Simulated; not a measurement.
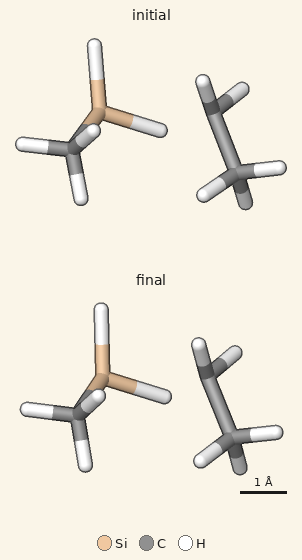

The structure of C3H10Si before (top) and after (bottom) a saddle-point search, at one scale.

Style: stick. Shown at a tilt.

Level of theory: RKS PBE0-D4/def2-SVP.

Input
```yaml
crystal:
  periodic: [false, false, false]
  atoms:
    - {symbol: Si, position_ang: [-0.337800, 1.663700, 0.344500]}
    - {symbol: C, position_ang: [1.242500, -0.335800, 0.397400]}
    - {symbol: C, position_ang: [1.092300, -1.259800, -0.778000]}
    - {symbol: H, position_ang: [0.902700, 1.112000, -0.241500]}
    - {symbol: H, position_ang: [-0.253200, 1.859100, 1.793200]}
    - {symbol: C, position_ang: [-1.943200, 0.711300, 0.005400]}
    - {symbol: H, position_ang: [0.709300, -0.681400, 1.273600]}
    - {symbol: H, position_ang: [2.272500, -0.106600, 0.647400]}
    - {symbol: H, position_ang: [1.494900, -2.252200, -0.554500]}
    - {symbol: H, position_ang: [1.620600, -0.876600, -1.650200]}
    - {symbol: H, position_ang: [0.042400, -1.382300, -1.040000]}
    - {symbol: H, position_ang: [-2.029200, -0.173200, 0.635600]}
    - {symbol: H, position_ang: [-2.813600, 1.334900, 0.197300]}
    - {symbol: H, position_ang: [-2.000100, 0.386900, -1.030300]}
basis:
  gaussian: {orbitals: def2-SVP}
hamiltonian: {xc: pbe0, dispersion: d4}
saddle:
  max_steps: 4
  mode_guess:
    - [-0.1454, 0.3942, -0.1156]
    - [0.0922, 0.1557, -0.1578]
    - [0.0456, 0.0033, -0.0485]
    - [-0.0643, -0.6502, 0.4383]
    - [-0.0975, -0.0856, -0.0176]
    - [0.0036, 0.0130, 0.0418]
    - [0.0271, 0.2084, -0.1427]
    - [0.1006, -0.0183, -0.0485]
    - [-0.0313, -0.0138, 0.0408]
    - [0.0908, -0.0741, -0.0484]
    - [0.0333, 0.0646, -0.0380]
    - [0.0065, -0.0033, 0.0231]
    - [-0.0330, -0.0249, 0.0441]
    - [-0.0282, 0.0311, 0.0289]
```

Launched with:
```bash
dft run in.yaml --threads 4 --pin off --events-out ev --progress --plain --max-ram 9574MiB
```

> Describe what moved and what it gained.

The relaxation stopped without meeting its thresholds, so the last structure isn't shown to be converged. The input was poor on purpose: too few steps. The largest move after the best rigid fit is that of H8, 0.16 Å. Largest moves by element: H 0.16 Å, C 0.14 Å, Si 0.07 Å. Among the contacts that change: Si1–C2 2.549 → 2.373 Å, C2–H4 1.619 → 1.569 Å, Si1–H4 1.479 → 1.522 Å, Si1–H5 1.464 → 1.497 Å. Bond angles that change, for instance: H4–Si1–H5 113.2° → 110.0°, Si1–C6–H13 111.0° → 107.8°. The energy falls by 5.47 kcal/mol in 3 geometry steps. Largest force component: 1.2 eV/Å at the start, 0.39 eV/Å at the end.

Timing: the run behind this (14 atoms in its input) lasted 12 s of wall time on 4 threads of Arm Neoverse V2. The host was shared with other jobs. The program was a development build.
